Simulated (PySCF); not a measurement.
**C4H5N (cyclopropanecarbonitrile): levels of theory compared**

Wanted: a comparison of 6 runs (BHLYP/def2-SVP, BLYP/def2-SVP, CAM-B3LYP/def2-SVP, M06-L/def2-SVP, PBE0/def2-SVP, r2SCAN/def2-SVP) of C4H5N (cyclopropanecarbonitrile). Input form: a Python script.

The results are computed with PySCF 2.14.0.

1 further run of the same task is left out (set aside as unsound or not needed).

## (1) The structure to begin with

C4H5N: 10 atoms, total charge 0, spin state singlet. SMILES: `N#CC1CC1`. The shape is that of a GFN2-xTB optimisation.

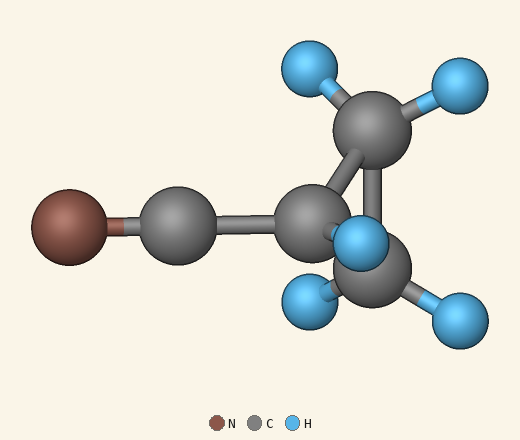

The structure, seen from a chosen angle (nitrogen brown, carbon grey, hydrogen blue).

## (2) The energy at BHLYP/def2-SVP (run 1)

Contents of job.py:

```python
# cyclopropanecarbonitrile
from pyscf import gto, dft

molecule = gto.M(
    atom='''
N     -0.806010    -1.591310     2.130890
C     -0.222950    -1.021330     1.327170
C      0.492030    -0.309080     0.328590
C     -0.147400    -0.128690    -1.026880
C     -0.029760     1.038750    -0.108230
H      1.564920    -0.454880     0.376160
H      0.498810    -0.181240    -1.889910
H     -1.123580    -0.563380    -1.181130
H     -0.924950     1.406680     0.370210
H      0.698890     1.804480    -0.326860
''',
    verbose=3,
    basis='def2-svp',
    spin=0,
    max_memory=1860,
)

calc0 = dft.RKS(molecule, xc='bhandhlyp')
calc0.conv_tol = 1e-10
calc0.grids.level = 5
calc0.kernel()
if not calc0.converged:
    calc0 = calc0.newton().run(calc0.mo_coeff, calc0.mo_occ)

energy = calc0.e_tot
print('E = %.10f Eh' % energy)
```

Run with:

```sh
$ OMP_NUM_THREADS=1 python job.py
```

Log:

```text
converged SCF energy = -209.84932036557
E = -209.8493203656 Eh
```

Run time: 34 s. Hardware: 1 thread of Intel Xeon at 2.70GHz, shared host; peak memory 0.48 GiB.

## (3) A single-point energy at BLYP/def2-SVP (run 2)

Contents of calc.py:

```python
from pyscf import gto, dft

mol = gto.Mole()
mol.atom = [
    ('N', (-0.806010, -1.591310, 2.130890)),
    ('C', (-0.222950, -1.021330, 1.327170)),
    ('C', (0.492030, -0.309080, 0.328590)),
    ('C', (-0.147400, -0.128690, -1.026880)),
    ('C', (-0.029760, 1.038750, -0.108230)),
    ('H', (1.564920, -0.454880, 0.376160)),
    ('H', (0.498810, -0.181240, -1.889910)),
    ('H', (-1.123580, -0.563380, -1.181130)),
    ('H', (-0.924950, 1.406680, 0.370210)),
    ('H', (0.698890, 1.804480, -0.326860)),
]
mol.verbose = 3
mol.basis = 'def2-svp'
mol.charge = 0
mol.max_memory = 1860
mol.build()

mf = dft.RKS(mol, xc='blyp')
mf.grids.level = 5
mf.conv_tol = 1e-10
mf.kernel()
if not mf.converged:
    mf = mf.newton().run(mf.mo_coeff, mf.mo_occ)

energy = mf.e_tot
print('E = %.10f Eh' % energy)
```

Run with:

```sh
$ OMP_NUM_THREADS=1 python calc.py
```

Log:

```text
converged SCF energy = -209.885723102653
E = -209.8857231027 Eh
```

Run time: 31 s. Hardware: 1 thread of Intel Xeon at 2.70GHz, shared host; peak memory 0.48 GiB.

## (4) The energy at CAM-B3LYP/def2-SVP (run 3)

Contents of input.xyz:

```xyz
10
C4H5N
N     -0.806010    -1.591310     2.130890
C     -0.222950    -1.021330     1.327170
C      0.492030    -0.309080     0.328590
C     -0.147400    -0.128690    -1.026880
C     -0.029760     1.038750    -0.108230
H      1.564920    -0.454880     0.376160
H      0.498810    -0.181240    -1.889910
H     -1.123580    -0.563380    -1.181130
H     -0.924950     1.406680     0.370210
H      0.698890     1.804480    -0.326860
```

Contents of input.py:

```python
from pyscf import gto, dft

molecule = gto.Mole()
molecule.atom = 'input.xyz'
molecule.max_memory = 1860
molecule.verbose = 4
molecule.spin = 0
molecule.basis = 'def2-svp'
molecule.build()

mf = dft.RKS(molecule, xc='cam-b3lyp')
mf.conv_tol = 1e-10
mf.grids.level = 5
mf.kernel()
if not mf.converged:
    mf = mf.newton().run(mf.mo_coeff, mf.mo_occ)

etot = mf.e_tot
print('E = %.10f Eh' % etot)
```

Run with:

```sh
$ OMP_NUM_THREADS=1 python input.py
```

Log:

```text
PySCF version 2.14.0

[... 80 lines left out ...]
converged SCF energy = -209.862928040687
E = -209.8629280407 Eh
```

Run time: 48 s. Hardware: 1 thread of Intel Xeon at 2.70GHz, shared host; peak memory 0.48 GiB.

Runs 4 to 5 aren't shown in full; the table further down has their settings and results.

## (5) The energy at r2SCAN/def2-SVP (run 6)

Contents of calc.py:

```python
from pyscf import gto, dft

mol = gto.Mole()
mol.atom = '''
N   -0.806010  -1.591310   2.130890
C   -0.222950  -1.021330   1.327170
C    0.492030  -0.309080   0.328590
C   -0.147400  -0.128690  -1.026880
C   -0.029760   1.038750  -0.108230
H    1.564920  -0.454880   0.376160
H    0.498810  -0.181240  -1.889910
H   -1.123580  -0.563380  -1.181130
H   -0.924950   1.406680   0.370210
H    0.698890   1.804480  -0.326860
'''
mol.max_memory = 1860
mol.verbose = 3
mol.basis = 'def2-svp'
mol.build()

mf = dft.RKS(mol, xc='r2scan')
mf.grids.level = 5
mf.conv_tol = 1e-10
mf.kernel()
if not mf.converged:
    mf = mf.newton().run(mf.mo_coeff, mf.mo_occ)

e_final = mf.e_tot
print('E(%s) = %.9f' % ('R2SCAN', e_final))
```

Run with:

```sh
$ OMP_NUM_THREADS=1 python calc.py
```

Log:

```text
converged SCF energy = -209.850456152604
E(R2SCAN) = -209.850456153
```

Run time: 71 s. Hardware: 1 thread of Intel Xeon at 2.70GHz, shared host; peak memory 0.53 GiB.

## (6) The series

| run | level | energy (Eh) | dipole moment (D) | HOMO energy (eV) | LUMO energy (eV) | wall time |
| --- | --- | --- | --- | --- | --- | --- |
| 1 | BHLYP/def2-SVP | -209.849320 | 4.18 | -9.66 | 1.83 | 34 s |
| 2 | BLYP/def2-SVP | -209.885723 | 3.95 | -6.98 | -0.05 | 31 s |
| 3 | CAM-B3LYP/def2-SVP | -209.862928 | 4.05 | -9.83 | 1.95 | 48 s |
| 4 | M06-L/def2-SVP | -209.959818 | 4.19 | -7.50 | 0.14 | 61 s |
| 5 | PBE0/def2-SVP | -209.731678 | 4.12 | -8.52 | 0.83 | 32 s |
| 6 | r2SCAN/def2-SVP | -209.850456 | 4.18 | -7.49 | 0.11 | 71 s |

## (7) Summary of results

| quantity | value |
| --- | --- |
| run 6: total energy | -209.85046 Eh |
| run 6: dipole moment | 4.18 D |
| run 6: HOMO energy | -7.49 eV |
| run 6: LUMO energy | 0.11 eV |
| run 6: HOMO–LUMO gap | 7.60 eV |

The dipole moment (its size) runs from 3.95 D (BLYP/def2-SVP) to 4.19 D (M06-L/def2-SVP). The HOMO–LUMO gap runs from 6.92 eV (BLYP/def2-SVP) to 11.77 eV (CAM-B3LYP/def2-SVP). Totals of different functionals can't be ranked against each other. All runs together took 4.6 min, the longest 71 s.
